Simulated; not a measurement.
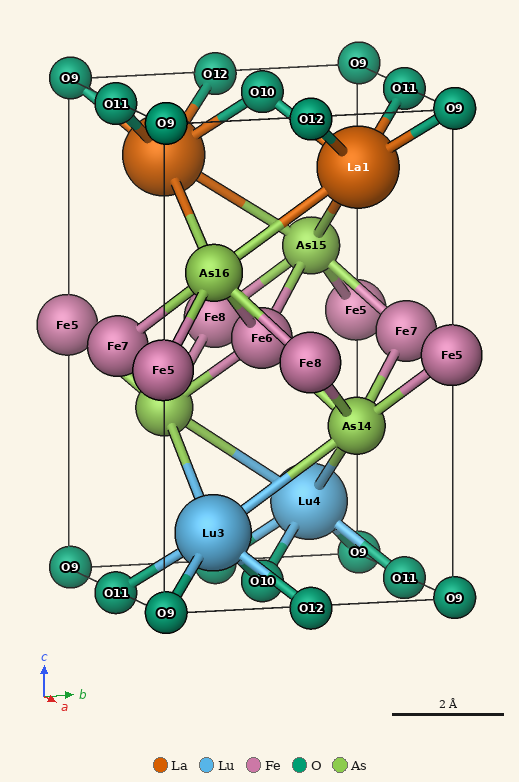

Fig. 1: The input geometry (ball-and-stick view of the cell of the calculation, seen slightly off an axis; atoms are numbered from 1 in the order of the input). An atom can appear more than once, as a periodic image.

## LaLuFe$_{2}$As$_{2}$O$_{2}$: geometry relaxation

The run: geometry relaxation of LaLuFe$_{2}$As$_{2}$O$_{2}$ (16 atoms in the cell). Method and program: DFT r2SCAN, scalar-relativistic, plane waves, PAW.

The run did not end well. It belongs to a series of runs on one base structure; here: 2 La, 2 Lu on the 4 sites of La, cell and atoms relaxed. Figures and captions count atoms from 1; the log counts them from 0 in places.

Input:
```yaml
crystal:
  lattice:
    - [3.901611279, 3.901611279, 0.0]
    - [3.901611279, -3.901611279, 0.0]
    - [0.0, 0.0, -8.9911316095]
  atoms:
    - { symbol: La, position: [0.74089988, 0.7576178198, 0.8653408897] }
    - { symbol: La, position: [0.2514412139, 0.2463073704, 0.8608142968] }
    - { symbol: Lu, position: [0.7502534348, 0.252218693, 0.1342910194] }
    - { symbol: Lu, position: [0.2527401265, 0.749677592, 0.1374909198] }
    - { symbol: Fe, position: [-0.00242032, -0.0033564501, 0.4974255542], spin: 3.52 }
    - { symbol: Fe, position: [0.5035869998, 0.5026596592, 0.5018980442], spin: 3.52 }
    - { symbol: Fe, position: [0.5070208159, 0.0023161301, 0.5010611377], spin: 3.52 }
    - { symbol: Fe, position: [-0.0005848442, 0.5064597986, 0.497671191], spin: 3.52 }
    - { symbol: O, position: [0.0004559999, 0.0065158876, 0.0019666014] }
    - { symbol: O, position: [0.4993483024, 0.5059169539, 0.0049760044] }
    - { symbol: O, position: [0.5072731973, -0.0044560928, -0.0028270656] }
    - { symbol: O, position: [-0.003587048, 0.5095038065, -0.0048902909] }
    - { symbol: As, position: [0.2495003491, 0.2490868283, 0.3442042659] }
    - { symbol: As, position: [0.7486413692, 0.7501959294, 0.3376518182] }
    - { symbol: As, position: [0.2528632776, 0.7568855659, 0.6600088896] }
    - { symbol: As, position: [0.7537240074, 0.2540954192, 0.665992169] }
basis:
  ecutwfc: 500
kpoints:
  mp_grid: { grid: [4, 4, 4] }
hamiltonian:
  xc: r2scan
scf:
  occupations: { method: gaussian, width: 0.05 }
  lower_state_search: "off"
output:
  forces: true
  stress: true
  eigenvalues: true
  populations: true
magnetization:
  spin_polarized: true
relax:
  adjacent_minimum: "off"
  f_tol: 0.03
  max_steps: 45
  cell: { stress_tol: 0.2 }
```

Launch command:
```bash
dft run input.yaml --threads 8 --pin off --max-ram 14336MiB --backend cpu --events-out ev --progress --plain --runs-dir out
```

The program's output:
```
La: projections on atomic orbitals take those of the free atom [Kr 4d10] 4f0 5s2 5p6 5d1 6s2, of charge +0.00 (hamiltonian.pseudopotentials.projection_atoms); the dataset's partial waves leave at most 1.9e-5 of an orbital's norm unspanned inside its sphere
Lu: projections on atomic orbitals take those of the free atom [Kr 4d10] 4f14 5s2 5p6 5d1 6s2, of charge +0.00 (hamiltonian.pseudopotentials.projection_atoms); the dataset's partial waves leave at most 5.1e-5 of an orbital's norm unspanned inside its sphere
Engine: dft, aarch64-unknown-linux-gnu
Pseudopotentials: kind: paw
Pseudopotential: La, paw, valence charge 11, recommended cutoff 500 eV (meta_gga), La.paw
Pseudopotential: Lu, paw, valence charge 25, recommended cutoff 500 eV (meta_gga), Lu.paw
Pseudopotential: Fe, paw, valence charge 16, recommended cutoff 500 eV (meta_gga), Fe.paw
Pseudopotential: O, paw, valence charge 6, recommended cutoff 500 eV (meta_gga), O.paw
Pseudopotential: As, paw, valence charge 15, recommended cutoff 500 eV (meta_gga), As.paw
Functional definition: r2SCAN
  parameter k0 = 0.174
  parameter k1 = 0.065
  parameter a1 = 4.9479
  exchange = r2scan_x(k0 = k0, k1 = k1, a1 = a1)
  correlation = r2scan_c
Crystal: 16 atoms, lattice volume = 273.736 Å³
Basis set: ecut = 500 eV, 6917 PW (Γ), exchange–correlation on 180×180×288 points (64 copies of the dense FFT grid, shifted against one another)
Bands: 141, of which v1, the nominal top of the filled ones, is band 110 counted from 1 (109 counted from 0)
Symmetry: 1 space group operations
Space group: P1 (ITA 1), of the structure as read, at distance tolerance 6.5e-5 Å
Magnetic group: BNS 1.1 (UNI 1), of the structure as read, at distance tolerance 6.5e-5 Å
k-points: 36 of 64 (time reversal used)
Non-local potential: La, projectors of the file, l = 0: 3, l = 1: 2, l = 2: 2, l = 3: 3
Non-local potential: Lu, projectors of the file, l = 0: 3, l = 1: 2, l = 2: 2, l = 3: 3
Non-local potential: Fe, projectors of the file, l = 0: 3, l = 1: 2, l = 2: 3, l = 3: 1
Non-local potential: O, projectors of the file, l = 0: 2, l = 1: 2, l = 2: 1
Non-local potential: As, projectors of the file, l = 0: 2, l = 1: 2, l = 2: 3, l = 3: 1
PAW form: soft (Blöchl's): semilocal exchange-correlation on the pseudo side does not see the compensation charge
PAW frozen core: La, regenerated for the run's functional (the file was generated under x = pbe(κ = 0.804, μ = 0.2195149727645171), c = pbe(β = 0.06672455060314922))
PAW frozen core: Lu, regenerated for the run's functional (the file was generated under x = pbe(κ = 0.804, μ = 0.2195149727645171), c = pbe(β = 0.06672455060314922))
PAW frozen core: Fe, regenerated for the run's functional (the file was generated under x = pbe(κ = 0.804, μ = 0.2195149727645171), c = pbe(β = 0.06672455060314922))
PAW frozen core: O, regenerated for the run's functional (the file was generated under x = pbe(κ = 0.804, μ = 0.2195149727645171), c = pbe(β = 0.06672455060314922))
PAW frozen core: As, regenerated for the run's functional (the file was generated under x = pbe(κ = 0.804, μ = 0.2195149727645171), c = pbe(β = 0.06672455060314922))
PAW one-centre angular grid: La, 974 points (default); XC on 160 Gauss nodes
PAW one-centre angular grid: Lu, 974 points (default); XC on 160 Gauss nodes
PAW one-centre angular grid: Fe, 590 points (default); XC on 160 Gauss nodes
PAW one-centre angular grid: O, 302 points (default); XC on 160 Gauss nodes
PAW one-centre angular grid: As, 590 points (default); XC on 160 Gauss nodes
Initial density: superposition of atomic densities (chi_scale 0.1, normalization cell, long waves kept (reshape's long-wave potential 0.47 eV rms))
Starting moments: Σ|m| = 14.08 μB on 4 of 16 sites
Initial wavefunctions: pseudopotential atomic-orbital guess
Functional: x = r2scan, c = r2scan; τ floored in thin density (d = 2e-4 eV/Å³)
SCF iter   1: F=-81702.041825 eV  HF=-81713.433290 eV  |F-HF|=1.14e1  |Δ(HF+E_count)|=         —  Δρ=3.85e-2 (↑3.70e-2 ↓3.85e-2)  dr2=1.50e1  dr2_τ=1.44e-1  dr2_m=2.90e-1  M=12.259 μB ∫|m|=12.817 μB  β_m=0.30  ethr=3.10e-3  ⟨swp⟩=6.5  Hψ=40875  notcnv=0
preconditioner: auto → Kerker (q_TF=auto, 2.631 Å⁻¹)  [metal: Δε(μ)=0.001 eV  Ē_g=10.303 eV  σ=0.050 eV  W_gap=0.01  n_scr=74 (ndim 8)  ℏωp=25.4 eV  f_vac=0.000  D(μ)=15.08/eV (n_scr^D=140)]
spin=Collinear: Kerker preconditioning applied to the charge; magnetization (m = ρ↑ − ρ↓) channel mixes plain (no charge-response kernel on spin).
SCF iter   2: F=-81709.118192 eV  HF=-81711.961408 eV  |F-HF|=2.84e0  |Δ(HF+E_count)|=    1.47e0  Δρ=2.37e-2 (↑2.19e-2 ↓2.37e-2)  dr2=5.60e0  dr2_τ=5.27e-2  dr2_m=2.32e-1  M=12.469 μB ∫|m|=13.040 μB  β_m=1.20  ethr=3.10e-3  ⟨swp⟩=2.9  Hψ=20802  notcnv=0  defer=1513
Mixer restart at iter 2: flushing history
spin-set hold released at iteration 2 (the charge has settled, or the pull on large starting moments outlasts its swing): the magnetisation degrees of freedom join the quasi-Newton model from the next iteration; the mixer history was flushed
SCF iter   3: F=-81709.912897 eV  HF=-81711.880043 eV  |F-HF|=1.97e0  |Δ(HF+E_count)|=   8.14e-2  Δρ=1.60e-2 (↑1.48e-2 ↓1.60e-2)  dr2=3.70e0  dr2_τ=1.81e-2  dr2_m=2.12e-2  M=12.174 μB ∫|m|=12.975 μB  β_m=1.20  ethr=2.54e-3  ⟨swp⟩=2.2  Hψ=9630  notcnv=0  defer=1513  κ⁻¹=1.0e0(r=1)
SCF iter   4: F=-81710.601955 eV  HF=-81711.728731 eV  |F-HF|=1.13e0  |Δ(HF+E_count)|=   1.51e-1  Δρ=1.43e-2 (↑9.82e-3 ↓1.43e-2)  dr2=2.11e0  dr2_τ=8.34e-3  dr2_m=7.92e-2  M=12.235 μB ∫|m|=13.014 μB  β_m=1.20  ethr=1.68e-3  ⟨swp⟩=2.5  Hψ=12834  notcnv=0  defer=1496  κ⁻¹=6.3e-1(r=2)
SCF iter   5: F=-81711.303951 eV  HF=-81711.682121 eV  |F-HF|=3.78e-1  |Δ(HF+E_count)|=   4.66e-2  Δρ=6.13e-3 (↑5.51e-3 ↓6.13e-3)  dr2=7.90e-1  dr2_τ=2.95e-3  dr2_m=1.09e-2  M=12.291 μB ∫|m|=13.017 μB  β_m=1.20  ethr=9.61e-4  ⟨swp⟩=3.3  Hψ=17896  notcnv=0  defer=1496  κ⁻¹=1.2e-1(r=3)
SCF iter   6: F=-81711.452191 eV  HF=-81711.744827 eV  |F-HF|=2.93e-1  |Δ(HF+E_count)|=   6.27e-2  Δρ=4.28e-3 (↑3.88e-3 ↓4.28e-3)  dr2=4.69e-1  dr2_τ=1.69e-3  dr2_m=1.79e-3  M=12.319 μB ∫|m|=12.973 μB  β_m=1.20  ethr=3.59e-4  ⟨swp⟩=2.8  Hψ=20431  notcnv=0  defer=1492  κ⁻¹=4.5e-2(r=4)
SCF iter   7: F=-81711.516388 eV  HF=-81711.770092 eV  |F-HF|=2.54e-1  |Δ(HF+E_count)|=   2.53e-2  Δρ=3.63e-3 (↑3.43e-3 ↓3.63e-3)  dr2=3.49e-1  dr2_τ=1.10e-3  dr2_m=1.48e-3  M=12.340 μB ∫|m|=12.976 μB  β_m=1.20  ethr=2.13e-4  ⟨swp⟩=2.5  Hψ=15530  notcnv=0  defer=1492  κ⁻¹=1.6e-2(r=5)
SCF iter   8: F=-81711.571352 eV  HF=-81711.769209 eV  |F-HF|=1.98e-1  |Δ(HF+E_count)|=   8.83e-4  Δρ=3.49e-3 (↑2.49e-3 ↓3.49e-3)  dr2=2.39e-1  dr2_τ=5.82e-4  dr2_m=4.68e-3  M=12.386 μB ∫|m|=13.015 μB  β_m=1.20  ethr=1.59e-4  ⟨swp⟩=2.0  Hψ=9653  notcnv=0  defer=1492  κ⁻¹=1.1e-2(r=6)
SCF iter   9: F=-81711.670754 eV  HF=-81711.733504 eV  |F-HF|=6.27e-2  |Δ(HF+E_count)|=   3.57e-2  Δρ=1.61e-3 (↑1.31e-3 ↓1.61e-3)  dr2=8.19e-2  dr2_τ=2.08e-4  dr2_m=8.45e-4  M=12.471 μB ∫|m|=13.101 μB  β_m=1.20  ethr=1.09e-4  ⟨swp⟩=2.3  Hψ=11707  notcnv=0  defer=1491  κ⁻¹=3.2e-3(r=7)
SCF iter  10: F=-81711.704980 eV  HF=-81711.723004 eV  |F-HF|=1.80e-2  |Δ(HF+E_count)|=   1.05e-2  Δρ=1.92e-3 (↑1.36e-3 ↓1.92e-3)  dr2=4.03e-2  dr2_τ=2.85e-4  dr2_m=1.40e-3  M=12.505 μB ∫|m|=13.134 μB  β_m=1.20  ethr=3.72e-5  ⟨swp⟩=2.5  Hψ=13989  notcnv=0  defer=1493  κ⁻¹=3.0e-3(r=8)
SCF iter  11: F=-81711.720675 eV  HF=-81711.726156 eV  |F-HF|=5.48e-3  |Δ(HF+E_count)|=   3.15e-3  Δρ=1.36e-3 (↑1.28e-3 ↓1.36e-3)  dr2=2.19e-2  dr2_τ=2.21e-4  dr2_m=1.25e-4  M=12.518 μB ∫|m|=13.144 μB  β_m=1.20  ethr=1.83e-5  ⟨swp⟩=2.1  Hψ=17395  notcnv=0  defer=1489  κ⁻¹=1.0e-3(r=8)
SCF iter  12: F=-81711.727372 eV  HF=-81711.730943 eV  |F-HF|=3.57e-3  |Δ(HF+E_count)|=   4.79e-3  Δρ=7.86e-4 (↑7.49e-4 ↓7.86e-4)  dr2=8.70e-3  dr2_τ=4.83e-5  dr2_m=3.28e-5  M=12.529 μB ∫|m|=13.156 μB  β_m=1.20  ethr=9.96e-6  ⟨swp⟩=2.1  Hψ=17886  notcnv=0  defer=1485  κ⁻¹=1.0e-3(r=8)
SCF iter  13: F=-81711.728903 eV  HF=-81711.729363 eV  |F-HF|=4.60e-4  |Δ(HF+E_count)|=   1.58e-3  Δρ=5.93e-4 (↑5.67e-4 ↓5.93e-4)  dr2=3.55e-3  dr2_τ=2.24e-5  dr2_m=1.11e-5  M=12.537 μB ∫|m|=13.169 μB  β_m=1.20  ethr=3.95e-6  ⟨swp⟩=2.0  Hψ=16916  notcnv=0  defer=1485  κ⁻¹=4.7e-3(r=8)
SCF iter  14: F=-81711.729703 eV  HF=-81711.729787 eV  |F-HF|=8.45e-5  |Δ(HF+E_count)|=   4.24e-4  Δρ=4.14e-4 (↑3.92e-4 ↓4.14e-4)  dr2=1.86e-3  dr2_τ=1.36e-5  dr2_m=5.97e-6  M=12.541 μB ∫|m|=13.176 μB  β_m=1.20  ethr=1.61e-6  ⟨swp⟩=1.8  Hψ=13050  notcnv=0  defer=1486  κ⁻¹=2.0e-3(r=8)
SCF iter  15: F=-81711.730564 eV  HF=-81711.730603 eV  |F-HF|=3.88e-5  |Δ(HF+E_count)|=   8.16e-4  Δρ=2.37e-4 (↑1.86e-4 ↓2.37e-4)  dr2=5.27e-4  dr2_τ=5.30e-6  dr2_m=1.47e-5  M=12.547 μB ∫|m|=13.183 μB  β_m=1.20  ethr=8.43e-7  ⟨swp⟩=2.0  Hψ=16593  notcnv=0  defer=1486  κ⁻¹=1.8e-3(r=8)
SCF iter  16: F=-81711.730790 eV  HF=-81711.730744 eV  |F-HF|=4.61e-5  |Δ(HF+E_count)|=   1.41e-4  Δρ=1.77e-4 (↑1.68e-4 ↓1.77e-4)  dr2=2.49e-4  dr2_τ=2.02e-6  dr2_m=1.07e-6  M=12.547 μB ∫|m|=13.184 μB  β_m=1.20  ethr=2.40e-7  ⟨swp⟩=2.0  Hψ=16618  notcnv=0  defer=1486  κ⁻¹=1.3e-3(r=8)
SCF iter  17: F=-81711.730848 eV  HF=-81711.730836 eV  |F-HF|=1.24e-5  |Δ(HF+E_count)|=   9.15e-5  Δρ=1.45e-4 (↑1.37e-4 ↓1.45e-4)  dr2=1.57e-4  dr2_τ=1.44e-6  dr2_m=7.31e-7  M=12.547 μB ∫|m|=13.183 μB  β_m=1.20  ethr=1.13e-7  ⟨swp⟩=2.0  Hψ=12561  notcnv=0  defer=1486  κ⁻¹=5.3e-4(r=8)
```

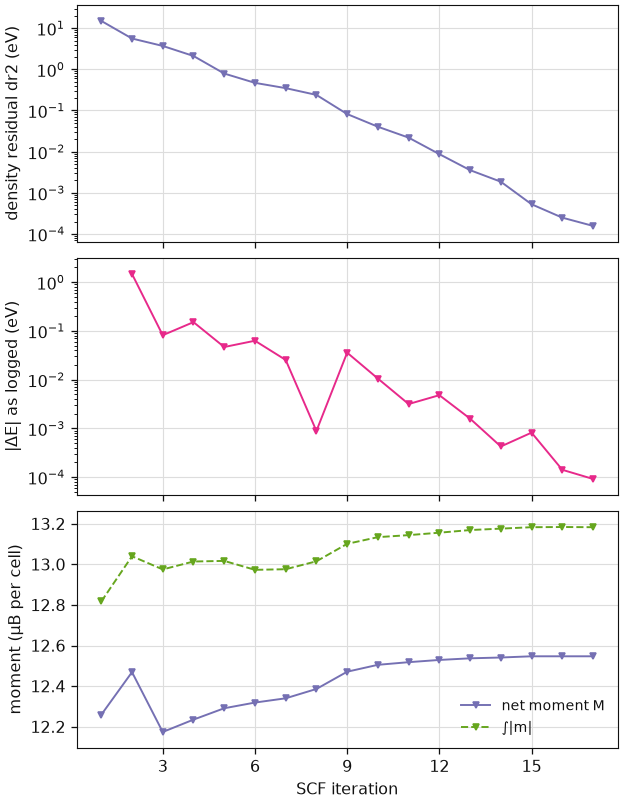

Fig. 2: Convergence of the self-consistent field: density residual dr2, size of the energy change and magnetic moment against the SCF iteration. The run ended after 17 iterations. The net moment goes from 12.3 to 12.5 μB per cell.

```
Error: SIGTERM received: cancelled by the caller after 17 completed SCF iterations
```

What the run reported:

```tsv
quantity	value
outcome	stopped at the time limit
hardware	8 threads of Arm Neoverse V2, 24 GiB of memory available, shared host
wall time	1.8 min (CPU time 14 min)
peak memory	4.2 GiB
```

What went wrong:

The run was cut off by its time limit, so the output is incomplete. The electronic state found may not be the lowest one.
